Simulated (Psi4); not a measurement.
Single-point calculation, with input and output: GeH2ClO (charge +1)

- system: GeH2ClO, charge +1
- method: TPSSh/def2-SVPD, RKS (Psi4 1.11)

The geometry is that of the parent species in another charge or spin state. The geometry comes from this level: PBE0-D4/def2-TZVP.

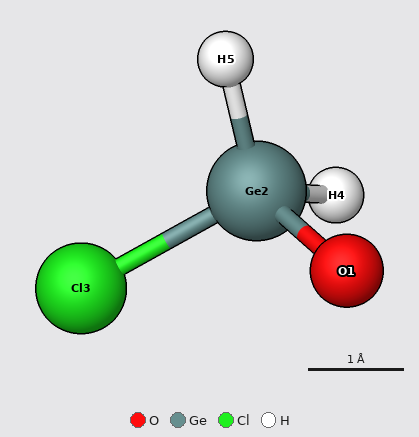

**Figure 1.** The structure as given in the input (ball-and-stick view, seen at a tilt; atoms are numbered from 1 in the order of the input). Sticks mark near contacts.

### Input file (calc.dat)
```
memory 2.2 GB

molecule {
  1 1
  O
  Ge 1 r2
  Cl 2 r3 1 a3
  H 2 r4 1 a4 3 d4
  H 2 r5 4 a5 1 d5

  r2 = 1.78135
  r3 = 2.144259
  a3 = 110.75046
  r4 = 1.530798
  a4 = 106.47798
  d4 = -117.40806
  r5 = 1.530832
  a5 = 116.71093
  d5 = 118.6805
  symmetry c1
  no_reorient
  no_com
}

set puream true
set e_convergence 1e-09
set d_convergence 1e-08
set scf_type pk
set dft_radial_points 99
set dft_spherical_points 590

e, wfn = energy("tpssh/def2-SVPD", return_wfn=True)
oeprop(wfn, "QUADRUPOLE", "LOWDIN_CHARGES", "DIPOLE")
```

Command:
```bash
psi4 -i calc.dat -o calc.out -n 1
```

### What the program printed
```
Psi4 1.11 release

   => Loading Basis Set <=

    Name: DEF2-SVPD
    Role: ORBITAL
    Keyword: BASIS

         ---------------------------------------------------------
                                   SCF
                              RKS Reference
                        1 Threads,   2098 MiB Core
         ---------------------------------------------------------

  ==> Geometry <==

    Molecular point group: c1
    Full point group: C1

    Geometry (in Angstrom), charge = 1, multiplicity = 1:

       Center              X                  Y                   Z               Mass
    ------------   -----------------  -----------------  -----------------  -----------------
         O           -0.000000952536     0.541813495954    -1.773065759425    15.994914619570
         GE          -0.000000952536     0.541813495954     0.008284240575    73.921177761000
         CL          -0.000000952536    -1.463352494371     0.767992085950    34.968852682000
         H           -1.303153476366     1.217536196234     0.442490238653     1.007825032230
         H            1.303271510133     1.217415669167     0.442437674079     1.007825032230

  Running in c1 symmetry.

  Rotational constants: A =      0.47524  B =      0.11472  C =      0.09601 [cm^-1]
  Rotational constants: A =  14247.46759  B =   3439.12227  C =   2878.42427 [MHz]
  Nuclear repulsion =  264.047633092731360

  Charge       = 1
  Multiplicity = 1
  Electrons    = 58
  Nalpha       = 29
  Nbeta        = 29

  ==> Algorithm <==

  SCF Algorithm Type is PK.
  DIIS enabled.
  MOM disabled.
  Fractional occupation disabled.
  Guess Type is SAD.
  Energy threshold   = 1.00e-09
  Density threshold  = 1.00e-08
  Integral threshold = 1.00e-12

  ==> Primary Basis <==

  Basis Set: DEF2-SVPD
    Blend: DEF2-SVPD
    Number of shells: 42
    Number of basis functions: 104
    Number of Cartesian functions: 112
    Spherical Harmonics?: true
    Max angular momentum: 2

  ==> DFT Potential <==

   => LibXC <=

    Version 7.1.2

   => Composite Functional: TPSSH <=

    TPSSh Hyb-GGA Exchange-Correlation Functional

    Deriv               =              1
    GGA                 =           TRUE
    Meta                =           TRUE

    Exchange Hybrid     =           TRUE
    MP2 Hybrid          =          FALSE

   => Exchange Functionals <=

    0.9000   Tao, Perdew, Staroverov & Scuseria

   => Exact (HF) Exchange <=

    0.1000               HF

   => Correlation Functionals <=

    1.0000   Tao, Perdew, Staroverov & Scuseria

   => LibXC Density Thresholds  <==

    XC_HYB_MGGA_XC_TPSSH:  1.00E-15

   => Molecular Quadrature <=

    Radial Scheme          =       TREUTLER
    Pruning Scheme         =           NONE
    Nuclear Scheme         =       TREUTLER

    Blocking Scheme        =         OCTREE
    BS radius alpha        =              1
    Pruning alpha          =              1
    Radial Points          =             99
    Spherical Points       =            590
    Total Points           =         280291
    Total Blocks           =           2129
    Max Points             =            256
    Max Functions          =            103
    Weights Tolerance      =       1.00E-15

  ==> Integral Setup <==

  Using in-core PK algorithm.
   Calculation information:
      Number of atoms:                   5
      Number of AO shells:              42
      Number of primitives:             80
      Number of atomic orbitals:       112
      Number of basis functions:       104

      Integral cutoff                 1.00e-12
      Number of threads:                 1

  Performing in-core PK
  Using 29817060 doubles for integral storage.
  We computed 384207 shell quartets total.
  Whereas there are 408156 unique shell quartets.

  ==> DiskJK: Disk-Based J/K Matrices <==

    J tasked:                  Yes
    K tasked:                  Yes
    wK tasked:                  No
    Memory [MiB]:              892
    Schwarz Cutoff:          1E-12

  Cached 33.3% of DFT collocation blocks in 0.586 [GiB].

  Minimum eigenvalue in the overlap matrix is 8.7076473973E-04.
  Reciprocal condition number of the overlap matrix is 1.2950362745E-04.
    Using symmetric orthogonalization.

  ==> Pre-Iterations <==

  SCF Guess: Superposition of Atomic Densities via on-the-fly atomic UHF (no occupation information).

   -------------------------
    Irrep   Nso     Nmo
   -------------------------
     A        104     104
   -------------------------
    Total     104     104
   -------------------------

  ==> Iterations <==

                        Total Energy        Delta E     RMS |[F,P]|

   @RKS iter SAD: -2609.80567688685915   -2.60981e+03   0.00000e+00
   @RKS iter   1: -2610.54542960995195   -7.39753e-01   2.53094e-02 DIIS/ADIIS
   @RKS iter   2: -2587.15538820344182    2.33900e+01   9.26161e-02 DIIS/ADIIS
   @RKS iter   3: -2610.94694668529473   -2.37916e+01   2.16552e-02 DIIS/ADIIS
   @RKS iter   4: -2611.74318857348317   -7.96242e-01   1.24712e-02 DIIS/ADIIS
   @RKS iter   5: -2612.23270476076868   -4.89516e-01   7.84118e-03 DIIS/ADIIS
   @RKS iter   6: -2611.86638660783046    3.66318e-01   8.93759e-03 DIIS/ADIIS
   @RKS iter   7: -2612.65086673509131   -7.84480e-01   1.86104e-03 DIIS/ADIIS
   @RKS iter   8: -2612.65572868346089   -4.86195e-03   1.94091e-03 DIIS/ADIIS
   @RKS iter   9: -2612.68358379759047   -2.78551e-02   3.58808e-04 DIIS/ADIIS
   @RKS iter  10: -2612.68449729160193   -9.13494e-04   3.32470e-05 DIIS
   @RKS iter  11: -2612.68448654749454    1.07441e-05   6.04858e-05 DIIS
   @RKS iter  12: -2612.68448754928613   -1.00179e-06   5.86565e-05 DIIS
   @RKS iter  13: -2612.68448369830548    3.85098e-06   6.32294e-05 DIIS
   @RKS iter  14: -2612.68449823229093   -1.45340e-05   4.26564e-05 DIIS
   @RKS iter  15: -2612.68450871622281   -1.04839e-05   1.64506e-05 DIIS
   @RKS iter  16: -2612.68451051491775   -1.79869e-06   4.54468e-07 DIIS
   @RKS iter  17: -2612.68451051618240   -1.26465e-09   1.37006e-07 DIIS
   @RKS iter  18: -2612.68451051630336   -1.20963e-10   5.24588e-08 DIIS
   @RKS iter  19: -2612.68451051631655   -1.31877e-11   1.82876e-08 DIIS
   @RKS iter  20: -2612.68451051632246   -5.91172e-12   4.09619e-09 DIIS
  Energy and wave function converged.

  ==> Post-Iterations <==

   Electrons on quadrature grid:
      Ntotal   =   57.9999994546 ; deviation = -5.454e-07

    Orbital Energies [Eh]
    ---------------------

    Doubly Occupied:

       1A   -398.750998     2A   -101.638422     3A    -49.887271
       4A    -44.392980     5A    -44.392282     6A    -44.392224
       7A    -19.404408     8A     -9.660014     9A     -7.412188
      10A     -7.410404    11A     -7.404350    12A     -6.472211
      13A     -4.641350    14A     -4.640192    15A     -4.638868
      16A     -1.479315    17A     -1.475566    18A     -1.473818
      19A     -1.472326    20A     -1.471682    21A     -1.176373
      22A     -1.059847    23A     -0.800417    24A     -0.654567
      25A     -0.640859    26A     -0.628840    27A     -0.567455
      28A     -0.566775    29A     -0.557788

    Virtual:

      30A     -0.532269    31A     -0.261891    32A     -0.235290
      33A     -0.210818    34A     -0.166293    35A     -0.132821
      36A     -0.088442    37A     -0.087640    38A     -0.085268
      39A     -0.067053    40A     -0.059069    41A     -0.050518
      42A     -0.027002    43A     -0.023300    44A      0.001646
      45A      0.002984    46A      0.019500    47A      0.025926
      48A      0.035487    49A      0.053058    50A      0.061543
      51A      0.093253    52A      0.111929    53A      0.116409
      54A      0.126414    55A      0.138728    56A      0.143526
      57A      0.161469    58A      0.192024    59A      0.203269
      60A      0.232649    61A      0.288442    62A      0.315531
      63A      0.327197    64A      0.332947    65A      0.361582
      66A      0.384657    67A      0.398575    68A      0.454485
      69A      0.466724    70A      0.517461    71A      0.525198
      72A      0.526454    73A      0.553164    74A      0.632050
      75A      0.702893    76A      0.727721    77A      0.735601
      78A      0.769596    79A      0.780750    80A      0.792736
      81A      0.879737    82A      0.893324    83A      0.935411
      84A      0.972342    85A      1.016754    86A      1.129281
      87A      1.225622    88A      1.398544    89A      1.412576
      90A      1.508889    91A      1.552440    92A      1.561114
      93A      1.704752    94A      1.808433    95A      2.189247
      96A      2.295024    97A      2.312519    98A      2.368477
      99A      2.419359   100A      2.541347   101A      2.542154
     102A      2.559735   103A      2.599745   104A      2.827233

    Final Occupation by Irrep:
              A
    DOCC [    29 ]
    NA   [    29 ]
    NB   [    29 ]

  @RKS Final Energy: -2612.68451051632246

   => Energetics <=

    Nuclear Repulsion Energy =            264.0476330927313597
    One-Electron Energy =               -4144.0101929087613826
    Two-Electron Energy =                1372.0811175563949291
    DFT Exchange-Correlation Energy =    -104.8030682566870979
    Empirical Dispersion Energy =           0.0000000000000000
    VV10 Nonlocal Energy =                  0.0000000000000000
    Total Energy =                      -2612.6845105163224616

Computation Completed

Properties will be evaluated at   0.000000,   0.000000,   0.000000 [a0]

Properties computed using the SCF density matrix

 Multipole Moments:

 ------------------------------------------------------------------------------------
     Multipole            Electronic (a.u.)      Nuclear  (a.u.)        Total (a.u.)
 ------------------------------------------------------------------------------------

 L = 1.  Multiply by 2.5417464519 to convert [e a0] to [Debye]
 Dipole X            :         -0.0000792            0.0001204            0.0000412
 Dipole Y            :          2.2230930           -1.4541456            0.7689475
 Dipole Z            :          0.6802596            0.0403702            0.7206298
 Magnitude           :                                                    1.0538442

 ------------------------------------------------------------------------------------

	total time  =         80 seconds =       1.33 minutes

Properties will be evaluated at   0.000000,   0.000000,   0.000000 [a0]
OEProp: No title given, name of density matrix used for the following properties is 'SCF density'

 Multipole Moments:

 ------------------------------------------------------------------------------------
     Multipole            Electronic (a.u.)      Nuclear  (a.u.)        Total (a.u.)
 ------------------------------------------------------------------------------------

 L = 1.  Multiply by 2.5417464519 to convert [e a0] to [Debye]
 Dipole X            :         -0.0000792            0.0001204            0.0000412
 Dipole Y            :          2.2230930           -1.4541456            0.7689475
 Dipole Z            :          0.6802596            0.0403702            0.7206298
 Magnitude           :                                                    1.0538442

 L = 2.  Multiply by 1.3450342976 to convert [e a0^2] to [Debye ang]
 Quadrupole XX       :        -33.0249929           12.1299274          -20.8950655
 Quadrupole XY       :          0.0001505           -0.0000368            0.0001137
 Quadrupole XZ       :          0.0001439           -0.0000552            0.0000887
 Quadrupole YY       :       -201.6564626          182.5199044          -19.1365581
 Quadrupole YZ       :         91.1290185          -91.3110210           -0.1820024
 Quadrupole ZZ       :       -151.3224995          127.0250746          -24.2974249
 Traceless XX        :         95.6429921          -95.0950414            0.5479507
 Traceless YY        :        -72.9884776           75.2949356            2.3064581
 Traceless ZZ        :        -22.6545145           19.8001058           -2.8544087

 ------------------------------------------------------------------------------------
  Lowdin Charges: (a.u.)
   Center  Symbol    Alpha    Beta     Spin     Total
       1     O     4.11012  4.11012  0.00000 -0.22023
       2    GE    15.59026 15.59026  0.00000  0.81948
       3    CL     8.35851  8.35851  0.00000  0.28298
       4     H     0.47057  0.47057  0.00000  0.05887
       5     H     0.47055  0.47055  0.00000  0.05890

  Total alpha = 29.00000, Total beta = 29.00000, Total charge =  1.00000

    Psi4 run time: 0:01:20.21
```

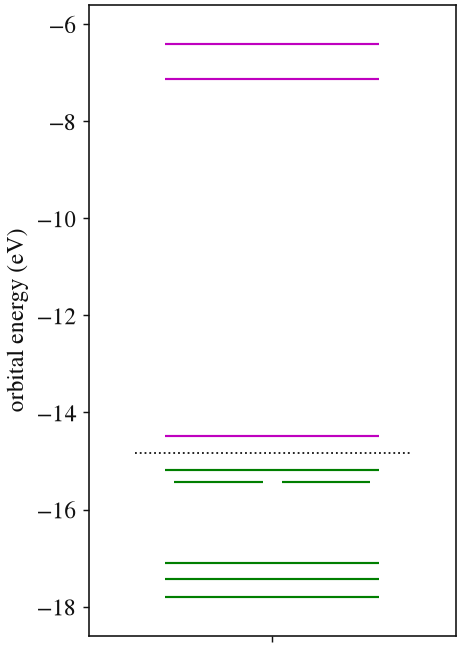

**Figure 2.** Orbital energies near the frontier; the dotted line parts filled from empty levels, and levels within 0.02 eV of each other stand side by side. Highest filled −15.18 eV, lowest empty −14.48 eV, 0.70 eV apart.

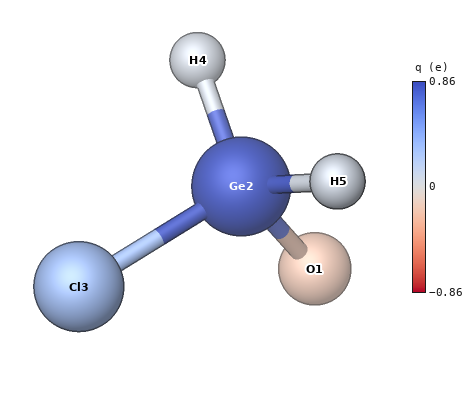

**Figure 3.** Löwdin charges, as the colour of each atom (ball-and-stick view, seen at a tilt; atoms are numbered from 1 in the order of the input). By element: O −0.22, Ge +0.82, Cl +0.28 and H +0.06 e.

### Summary

- outcome: converged
- total energy: −2612.684511 hartree
- basis functions: 104
- HOMO: −15.18 eV
- LUMO: −14.48 eV
- hardware: 1 thread of Intel Xeon @ 2.50GHz (Skylake/Cascade Lake), 176 GiB of memory available, shared host
- wall time: 82 s
- peak memory: 1.1 GiB
